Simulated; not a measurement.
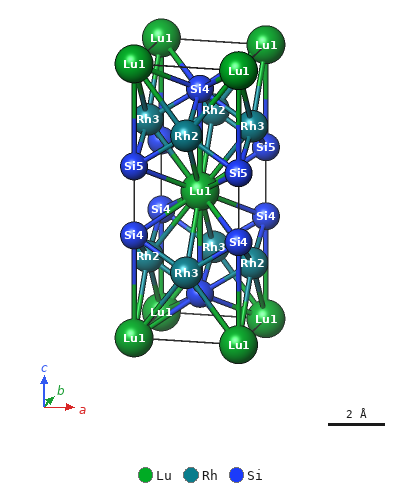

The starting structure (ball-and-stick view of the cell 2 times as large as that of the calculation, set on its symmetry axes, seen slightly off an axis; atoms are numbered from 1 in the order of the input). An atom can appear more than once, as a periodic image.

**Geometry relaxation of LuRh₂Si₂ (part 1 of 2)**

LuRh₂Si₂ (I4/mmm, 5 atoms in the cell), computed with DFT PBEsol, scalar-relativistic, plane waves, PAW, no spin polarisation.

Figures and captions count atoms from 1; the log counts them from 0 in places.

The program's output
```
basis.fft_grid_basis auto: the FFT boxes are laid along the combinations [[1, 0, 1], [0, 1, 1], [0, 0, 1]] of the cell's own vectors, 3.921, 3.921 and 5.836 Å long. The dense box has 27×27×40 points. Along the cell's own vectors, as sized, it would have 40×40×40, 2.19 times as many. Of the 16 symmetry operations that the crystal satisfies within crystal.symmetry.tolerance (time reversal apart; of a slab, those that keep its plane) the dense box along the cell's own vectors carries 16, and the one as laid loses 12 of those. basis.fft_grid_basis: typed keeps the cell's own vectors: state it where this run's energies or levels are differenced outside the engine with another run's, or held beside a run that keeps those vectors.
Engine: dft, aarch64-unknown-linux-gnu
Pseudopotentials: kind: paw
Pseudopotential: Lu, paw, valence charge 25, recommended cutoff 420 eV (normal), Lu.paw
Pseudopotential: Rh, paw, valence charge 17, recommended cutoff 420 eV (normal), Rh.paw
Pseudopotential: Si, paw, valence charge 4, recommended cutoff 420 eV (normal), Si.paw
Functional definition: PBEsol
  exchange = pbesol_x
  correlation = pbesol_c
Crystal: 5 atoms, lattice volume = 78.960 Å³
Basis set: ecut = 420 eV, 1573 PW (Γ), FFT grids on a1+a3, a2+a3, a3, exchange–correlation on 54×54×80 points (8 copies of the dense FFT grid, shifted against one another)
Bands: 41, of which v1, the nominal top of the filled ones, is band 34 counted from 1 (33 counted from 0)
Symmetry: 16 space group operations
Space group: I4/mmm (ITA 139), of the structure as read, at distance tolerance 4.3e-5 Å
k-points: 102 of 1000
Non-local potential: Lu, projectors of the file, l = 0: 3, l = 1: 2, l = 2: 2, l = 3: 3
Non-local potential: Rh, projectors of the file, l = 0: 3, l = 1: 2, l = 2: 2, l = 3: 1
Non-local potential: Si, projectors of the file, l = 0: 2, l = 1: 2, l = 2: 2
PAW form: soft (Blöchl's): semilocal exchange-correlation on the pseudo side does not see the compensation charge
PAW frozen core: Lu, regenerated for the run's functional, and the local potential with it (the file was generated under x = pbe(κ = 0.804, μ = 0.2195149727645171), c = pbe(β = 0.06672455060314922))
PAW frozen core: Rh, regenerated for the run's functional, and the local potential with it (the file was generated under x = pbe(κ = 0.804, μ = 0.2195149727645171), c = pbe(β = 0.06672455060314922))
PAW frozen core: Si, regenerated for the run's functional, and the local potential with it (the file was generated under x = pbe(κ = 0.804, μ = 0.2195149727645171), c = pbe(β = 0.06672455060314922))
PAW one-centre angular grid: Lu, 590 points (default); XC on 64 Gauss nodes
PAW one-centre angular grid: Rh, 590 points (default); XC on 64 Gauss nodes
PAW one-centre angular grid: Si, 110 points (default); XC on 64 Gauss nodes
Initial density: superposition of atomic densities (neutral atoms: chi_scale 0, normalization atom), corrected by the library's trained network
Initial wavefunctions: pseudopotential atomic-orbital guess
Functional: x = pbesol(κ = 0.804, μ = 0.12345679012345678), c = pbesol(β = 0.046)
SCF iter   1: F=—  HF=-28537.442089 eV  |F-HF|=—  |Δ(HF+E_count)|=         —  Δρ=5.99e-3  dr2=3.52e-2  ethr=1.77e-3  ⟨swp⟩=7.3  Hψ=19912  notcnv=0  defer=24
preconditioner: auto → Kerker (q_TF=auto, 2.655 Å⁻¹)  [metal: Δε(μ)=0.004 eV  Ē_g=10.364 eV  σ=0.050 eV  W_gap=0.04  n_scr=32 (ndim 8)  ℏωp=29.3 eV  f_vac=0.000  D(μ)=2.01/eV (n_scr^D=10)]
SCF iter   2: F=—  HF=-28537.432377 eV  |F-HF|=—  |Δ(HF+E_count)|=   9.71e-3  Δρ=2.79e-3  dr2=8.80e-3  ethr=5.26e-5  ⟨swp⟩=2.6  Hψ=8865  notcnv=0  defer=119
SCF iter   3: F=—  HF=-28537.431733 eV  |F-HF|=—  |Δ(HF+E_count)|=   6.44e-4  Δρ=9.89e-4  dr2=7.41e-4  ethr=1.31e-5  ⟨swp⟩=2.2  Hψ=6393  notcnv=0  defer=119
SCF iter   4: F=—  HF=-28537.431184 eV  |F-HF|=—  |Δ(HF+E_count)|=   5.49e-4  Δρ=6.35e-4  dr2=5.06e-4  ethr=1.11e-6  ⟨swp⟩=3.0  Hψ=7870  notcnv=0  defer=119
SCF iter   5: F=—  HF=-28537.431060 eV  |F-HF|=—  |Δ(HF+E_count)|=   1.23e-4  Δρ=3.64e-4  dr2=1.65e-4  ethr=7.56e-7  ⟨swp⟩=2.0  Hψ=7010  notcnv=0  defer=119
SCF iter   6: F=—  HF=-28537.431036 eV  |F-HF|=—  |Δ(HF+E_count)|=   2.38e-5  Δρ=7.66e-5  dr2=1.01e-5  ethr=2.47e-7  ⟨swp⟩=2.2  Hψ=7077  notcnv=0  defer=119
SCF iter   7: F=—  HF=-28537.431004 eV  |F-HF|=—  |Δ(HF+E_count)|=   3.29e-5  Δρ=2.67e-5  dr2=7.76e-7  ethr=1.51e-8  ⟨swp⟩=2.0  Hψ=7323  notcnv=0  defer=119
SCF iter   8: F=-28537.431003 eV  HF=-28537.431003 eV  |F-HF|=5.82e-8  |Δ(HF+E_count)|=   1.60e-7  Δρ=6.42e-6  dr2=5.92e-8  ethr=1.49e-10  ⟨swp⟩=11.8  Hψ=30543  notcnv=0
SCF 1 converged in 8 iterations: F = -28537.431003 eV  dr2 = 5.92e-8
  greatest PAW one-centre occupation: 1.000 electrons in one spin orbital (limit 2), on the Rh atom at site 2 (counted from 0), in its partial waves of l = 0
relax step   1: F+E_penalty+E_count = -28537.43100336 eV  Δ(F+E_penalty+E_count) = +0.000e0 eV  max|allowed force component| = 1.116e0 eV/Å  Δτ_max = 0.0000 Å  P = +0.835 GPa  Ω = 78.960 Å³  fix = [volume]  reactions: volume +0.835 GPa  (8 SCF iters, dr2 threshold 1.00e-7 eV, accepted)
Basis set: ecut = 420 eV, 1525 PW (Γ), FFT grids on a1+a3, a2+a3, a3, exchange–correlation on 54×54×80 points (8 copies of the dense FFT grid, shifted against one another)
Initial density: handed on by an earlier stage of this run
Initial wavefunctions: those handed on with the density
iter 1 solved again at ethr=4.24e-5 eV; its pass at ethr=3.10e-3 eV (dr2=2.84e-2 eV) is discarded
SCF iter   1: F=—  HF=-28537.601009 eV  |F-HF|=—  |Δ(HF+E_count)|=         —  Δρ=6.11e-3  dr2=2.85e-2  ethr=4.24e-5  ⟨swp⟩=3.3  Hψ=36997  notcnv=0
preconditioner: auto → Kerker (q_TF=auto, 2.655 Å⁻¹)  [metal: Δε(μ)=0.015 eV  Ē_g=10.336 eV  σ=0.050 eV  W_gap=0.17  n_scr=32 (ndim 8)  ℏωp=29.3 eV  f_vac=0.000  D(μ)=2.84/eV (n_scr^D=22)]
SCF iter   2: F=—  HF=-28537.595882 eV  |F-HF|=—  |Δ(HF+E_count)|=   5.13e-3  Δρ=3.67e-3  dr2=1.26e-2  ethr=4.24e-5  ⟨swp⟩=1.7  Hψ=4683  notcnv=0
SCF iter   3: F=—  HF=-28537.592821 eV  |F-HF|=—  |Δ(HF+E_count)|=   3.06e-3  Δρ=5.93e-4  dr2=1.97e-4  ethr=1.88e-5  ⟨swp⟩=3.5  Hψ=9347  notcnv=0
SCF iter   4: F=—  HF=-28537.592559 eV  |F-HF|=—  |Δ(HF+E_count)|=   2.62e-4  Δρ=3.72e-4  dr2=5.28e-5  ethr=2.94e-7  ⟨swp⟩=4.0  Hψ=11912  notcnv=0
SCF iter   5: F=—  HF=-28537.592503 eV  |F-HF|=—  |Δ(HF+E_count)|=   5.55e-5  Δρ=1.27e-4  dr2=1.56e-5  ethr=7.88e-8  ⟨swp⟩=3.8  Hψ=10271  notcnv=0
SCF iter   6: F=—  HF=-28537.592499 eV  |F-HF|=—  |Δ(HF+E_count)|=   4.07e-6  Δρ=3.16e-5  dr2=1.44e-6  ethr=2.33e-8  ⟨swp⟩=2.9  Hψ=8875  notcnv=0
SCF iter   7: F=-28537.592499 eV  HF=-28537.592499 eV  |F-HF|=4.71e-8  |Δ(HF+E_count)|=   3.63e-7  Δρ=6.28e-6  dr2=5.62e-8  ethr=7.46e-10  ⟨swp⟩=12.0  Hψ=30675  notcnv=0
SCF 2 converged in 7 iterations: F = -28537.592499 eV  dr2 = 5.62e-8
relax step   2: F+E_penalty+E_count = -28537.59249878 eV  Δ(F+E_penalty+E_count) = -1.615e-1 eV  max|allowed force component| = 4.575e-1 eV/Å  Δτ_max = 0.0308 Å  P = -1.389 GPa  Ω = 78.960 Å³  energy of the carried Pulay correction = +1.735e-15 eV  fix = [volume]  reactions: volume -1.389 GPa  (7 SCF iters, dr2 threshold 5.00e-7 eV, accepted)
Basis set: ecut = 420 eV, 1533 PW (Γ), FFT grids on a1+a3, a2+a3, a3, exchange–correlation on 54×54×80 points (8 copies of the dense FFT grid, shifted against one another)
iter 1 solved again at ethr=8.58e-6 eV; its pass at ethr=3.10e-3 eV (dr2=5.75e-3 eV) is discarded
SCF iter   1: F=—  HF=-28537.608265 eV  |F-HF|=—  |Δ(HF+E_count)|=         —  Δρ=2.15e-3  dr2=4.98e-3  ethr=8.58e-6  ⟨swp⟩=4.1  Hψ=31898  notcnv=0
preconditioner: auto → Kerker (q_TF=auto, 2.655 Å⁻¹)  [metal: Δε(μ)=0.008 eV  Ē_g=10.315 eV  σ=0.050 eV  W_gap=0.09  n_scr=32 (ndim 8)  ℏωp=29.3 eV  f_vac=0.000  D(μ)=2.72/eV (n_scr^D=22)]
SCF iter   2: F=—  HF=-28537.607724 eV  |F-HF|=—  |Δ(HF+E_count)|=   5.41e-4  Δρ=1.22e-3  dr2=2.26e-3  ethr=7.43e-6  ⟨swp⟩=1.1  Hψ=4255  notcnv=0
SCF iter   3: F=—  HF=-28537.607372 eV  |F-HF|=—  |Δ(HF+E_count)|=   3.52e-4  Δρ=3.69e-4  dr2=6.69e-5  ethr=3.38e-6  ⟨swp⟩=2.1  Hψ=6813  notcnv=0
SCF iter   4: F=—  HF=-28537.607387 eV  |F-HF|=—  |Δ(HF+E_count)|=   1.48e-5  Δρ=2.35e-4  dr2=6.43e-5  ethr=9.99e-8  ⟨swp⟩=3.9  Hψ=11765  notcnv=0
SCF iter   5: F=—  HF=-28537.607353 eV  |F-HF|=—  |Δ(HF+E_count)|=   3.40e-5  Δρ=1.40e-4  dr2=2.37e-5  ethr=9.60e-8  ⟨swp⟩=3.5  Hψ=8992  notcnv=0
SCF iter   6: F=—  HF=-28537.607348 eV  |F-HF|=—  |Δ(HF+E_count)|=   4.74e-6  Δρ=3.59e-5  dr2=1.44e-6  ethr=3.53e-8  ⟨swp⟩=2.6  Hψ=8232  notcnv=0
SCF iter   7: F=-28537.607348 eV  HF=-28537.607348 eV  |F-HF|=4.62e-8  |Δ(HF+E_count)|=   2.49e-7  Δρ=6.95e-6  dr2=4.16e-8  ethr=7.46e-10  ⟨swp⟩=11.4  Hψ=29404  notcnv=0
SCF 3 converged in 7 iterations: F = -28537.607348 eV  dr2 = 4.16e-8
relax step   3: F+E_penalty+E_count = -28537.60734806 eV  Δ(F+E_penalty+E_count) = -1.485e-2 eV  max|allowed force component| = 3.020e-2 eV/Å  Δτ_max = 0.0259 Å  P = -2.142 GPa  Ω = 78.960 Å³  energy of the carried Pulay correction = +3.744e-16 eV  fix = [volume]  reactions: volume -2.142 GPa  (7 SCF iters, dr2 threshold 5.00e-7 eV, accepted)
iter 1 solved again at ethr=8.30e-8 eV; its pass at ethr=3.10e-3 eV (dr2=5.56e-5 eV) is discarded
SCF iter   1: F=—  HF=-28537.607450 eV  |F-HF|=—  |Δ(HF+E_count)|=         —  Δρ=1.82e-4  dr2=3.81e-5  ethr=8.30e-8  ⟨swp⟩=4.0  Hψ=26809  notcnv=0
preconditioner: auto → Kerker (q_TF=auto, 2.655 Å⁻¹)  [metal: Δε(μ)=0.010 eV  Ē_g=10.323 eV  σ=0.050 eV  W_gap=0.12  n_scr=32 (ndim 8)  ℏωp=29.3 eV  f_vac=0.000  D(μ)=2.71/eV (n_scr^D=22)]
SCF iter   2: F=—  HF=-28537.607450 eV  |F-HF|=—  |Δ(HF+E_count)|=   5.25e-7  Δρ=1.17e-4  dr2=1.89e-5  ethr=5.69e-8  ⟨swp⟩=1.1  Hψ=4220  notcnv=0
SCF iter   3: F=—  HF=-28537.607446 eV  |F-HF|=—  |Δ(HF+E_count)|=   4.20e-6  Δρ=3.11e-5  dr2=5.32e-7  ethr=2.81e-8  ⟨swp⟩=2.7  Hψ=7176  notcnv=0
SCF iter   4: F=—  HF=-28537.607445 eV  |F-HF|=—  |Δ(HF+E_count)|=   4.70e-7  Δρ=1.48e-5  dr2=1.47e-7  ethr=7.94e-10  ⟨swp⟩=4.0  Hψ=11810  notcnv=0
iter 5 did not close the SCF: its close was put off for the readings that it lacked (scf_convergence_deferred on its scf_iter line)
SCF iter   5: F=-28537.607445 eV  HF=-28537.607445 eV  |F-HF|=2.96e-8  |Δ(HF+E_count)|=   7.02e-8  Δρ=4.48e-6  dr2=3.59e-8  ethr=2.19e-10  ⟨swp⟩=3.0  Hψ=9371  notcnv=0
SCF iter   6: F=-28537.607445 eV  HF=-28537.607445 eV  |F-HF|=5.40e-9  |Δ(HF+E_count)|=   6.63e-9  Δρ=1.86e-6  dr2=3.92e-9  ethr=5.36e-11  ⟨swp⟩=7.4  Hψ=28223  notcnv=0
SCF 4 converged in 6 iterations: F = -28537.607445 eV  dr2 = 3.92e-9
relax step   4: F+E_penalty+E_count = -28537.60744521 eV  Δ(F+E_penalty+E_count) = -9.715e-5 eV  max|allowed force component| = 3.632e-3 eV/Å  Δτ_max = 0.0012 Å  P = -2.100 GPa  Ω = 78.960 Å³  energy of the carried Pulay correction = +3.120e-16 eV  fix = [volume]  reactions: volume -2.100 GPa  (6 SCF iters, dr2 threshold 5.70e-8 eV, accepted)
Initial wavefunctions: pseudopotential atomic-orbital guess (no wavefunctions were taken with the density)
iter 1 solved again at ethr=1.55e-7 eV; its pass at ethr=3.10e-3 eV (dr2=1.04e-4 eV) is discarded
SCF iter   1: F=—  HF=-28537.607786 eV  |F-HF|=—  |Δ(HF+E_count)|=         —  Δρ=3.08e-4  dr2=1.87e-6  ethr=1.55e-7  ⟨swp⟩=4.8  Hψ=36753  notcnv=0
preconditioner: auto → Kerker (q_TF=auto, 2.655 Å⁻¹)  [metal: Δε(μ)=0.011 eV  Ē_g=10.323 eV  σ=0.050 eV  W_gap=0.12  n_scr=32 (ndim 8)  ℏωp=29.3 eV  f_vac=0.000  D(μ)=2.70/eV (n_scr^D=22)]
SCF iter   2: F=—  HF=-28537.607812 eV  |F-HF|=—  |Δ(HF+E_count)|=   2.65e-5  Δρ=1.57e-4  dr2=4.72e-7  ethr=2.79e-9  ⟨swp⟩=2.2  Hψ=7398  notcnv=0
SCF iter   3: F=—  HF=-28537.607820 eV  |F-HF|=—  |Δ(HF+E_count)|=   7.69e-6  Δρ=1.42e-5  dr2=5.07e-8  ethr=7.05e-10  ⟨swp⟩=2.5  Hψ=8075  notcnv=0
SCF iter   4: F=—  HF=-28537.607820 eV  |F-HF|=—  |Δ(HF+E_count)|=   5.82e-8  Δρ=3.85e-6  dr2=2.43e-9  ethr=7.57e-11  ⟨swp⟩=3.0  Hψ=8619  notcnv=0
iter 5 did not close the SCF: its close was put off for the readings that it lacked (scf_convergence_deferred on its scf_iter line)
SCF iter   5: F=-28537.607820 eV  HF=-28537.607820 eV  |F-HF|=1.89e-10  |Δ(HF+E_count)|=  7.31e-10  Δρ=5.57e-7  dr2=1.87e-10  ethr=3.63e-12  ⟨swp⟩=2.2  Hψ=7285  notcnv=0
SCF iter   6: F=-28537.607820 eV  HF=-28537.607820 eV  |F-HF|=2.18e-11  |Δ(HF+E_count)|=  5.09e-11  Δρ=1.85e-7  dr2=3.42e-11  ethr=1.00e-12  ⟨swp⟩=4.6  Hψ=21393  notcnv=0
SCF 5 converged in 6 iterations: F = -28537.607820 eV  dr2 = 3.42e-11
relax step   5: F+E_penalty+E_count = -28537.60781979 eV  Δ(F+E_penalty+E_count) = -3.746e-4 eV  max|allowed force component| = 3.446e-3 eV/Å  Δτ_max = 0.0000 Å  P = -2.095 GPa  Ω = 78.960 Å³  fix = [volume]  reactions: volume -2.095 GPa  stress off target by 7.12e-2 GPa on what of the cell is left free  SCF on the basis re-selected at this cell (its energy is not comparable with the rows above)  (6 SCF iters)
```

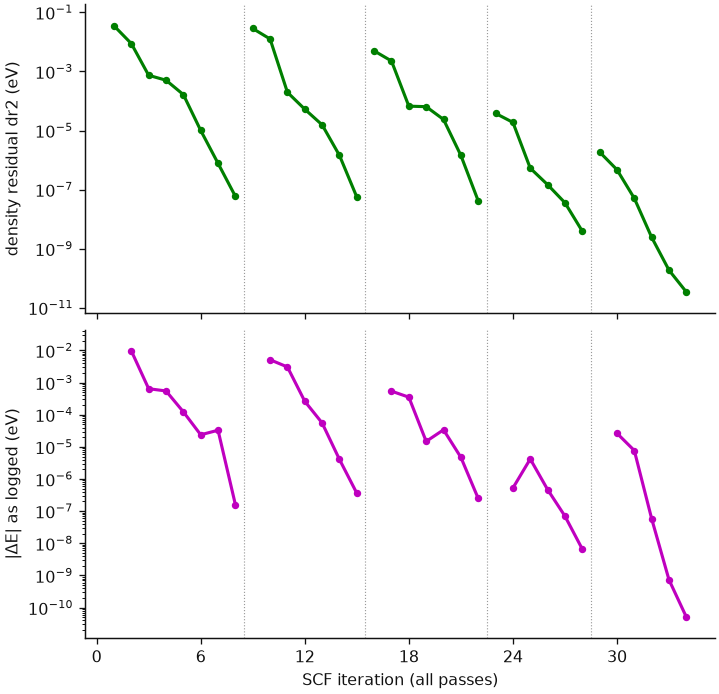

Convergence of the self-consistent field: density residual dr2 and size of the energy change against the SCF iteration. The dotted lines part the SCF passes of the relaxation: geometry steps, rejected trials and re-solves on a re-selected basis. The 5 passes take 6 to 8 iterations each, 34 in all.

Run time: the PBEsol fixed-volume relaxation behind this (5 atoms in its input) took 17 s of wall time on 8 threads of Arm Neoverse V2, with a peak memory of 0.68 GiB. Launch command: `dft run input.yaml --threads 8 --pin off --max-ram 15360MiB --backend cpu --events-out ev --progress --plain --runs-dir out`. The host was shared with other jobs. The program was a development build.
